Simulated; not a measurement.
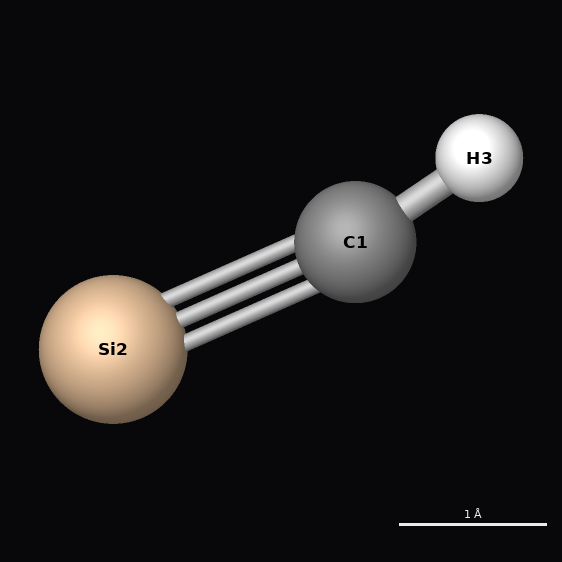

Simulated data, not a measurement (program: the program).

Numbered structure. Charge −1, singlet. Geometry: atoms displaced at random (about 0.1 Å) from a stationary point of GFN2-xTB.

What are the angles Si2–C1–H3?

```tsv
angle	degrees
Si2–C1–H3	169.3
```

The CCSD(T)/def2-TZVPPD run behind this (3 atoms in its input) took 4.8 s on 4 threads (processor not recorded). The program was a development build.
